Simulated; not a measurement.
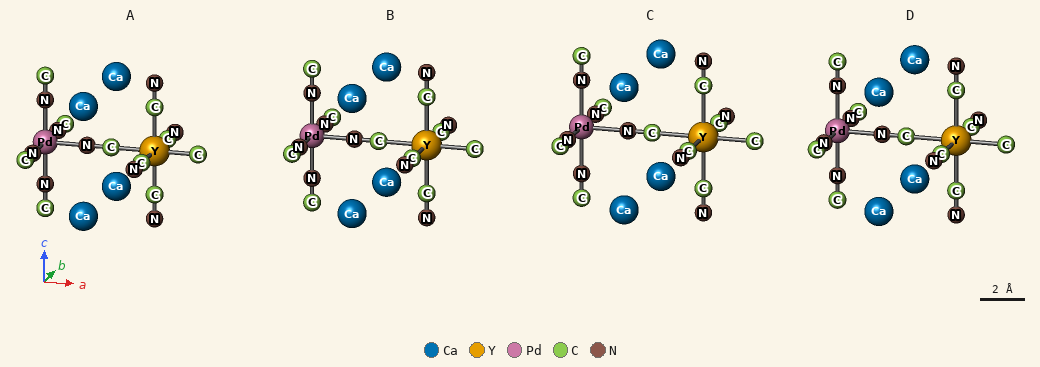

4 geometries from one relaxation of solid Ca$_{2}$YPdC$_{6}$N$_{6}$ (a generated structure, set up in Fm-3m) (coarse preliminary run), in shuffled order. Style: ball-and-stick. Shown: the atoms within 5.0 Å of the atom that moves most (axes of the conventional cell (4 times the calculation's cell)), slightly off an axis. Lengths and directions refer to the drawn axes.

Method: DFT PBE, scalar-relativistic, plane waves, PAW. Settings: plane-wave cutoff 420 eV; k-point mesh 4 × 4 × 4; occupations gaussian; smearing width 0.1 eV; collinear spin; cell and atoms relaxed; force threshold 0.04 eV/Å; at most 70 steps.

Question: Order the frames from highest to lowest energy.

Answer: A, B, D, C. They are steps 0, 1, 2, 9, at +365 meV per atom, +91.3 meV per atom, +41.3 meV per atom relative to the last. The largest moves relative to the cell, 0.14 Å, are those of C atoms. Largest moves by element: C 0.14 Å, N 0.01 Å. Ca and Pd and Y stay in place. Cell: a = b = c 10.612 → 11.829 Å (+11.5 %). Volume +38.5 %. Near-neighbour distances that change, for instance: N–Y 3.276 → 3.658 Å, C–Y 2.106 → 2.486 Å, N–Pd 2.030 → 2.257 Å. The space group stays Fm-3m (No. 225). The energy falls by 365 meV per atom in 7 accepted moves (9 points after the start). The largest force component goes from 3.2 to 0.0016 eV/Å. The pressure goes from 17.42 to 0.02 GPa. The SCF was repeated twice at an unchanged geometry on a basis and grid sized afresh for the cell, which shifted the energy by 32.8 meV per atom at most.

The PBE cell relaxation behind this (16 atoms in its input) took 1.9 min of wall time on one thread of AMD EPYC 9R45 (Zen 5), with a peak memory of 1 GiB. Command: `dft run input.yaml --threads 1 --pin off --max-ram 2560MiB --backend cpu --events-out ev --progress --plain --runs-dir out`. The host was shared, so the time is rough. The program was a development build.
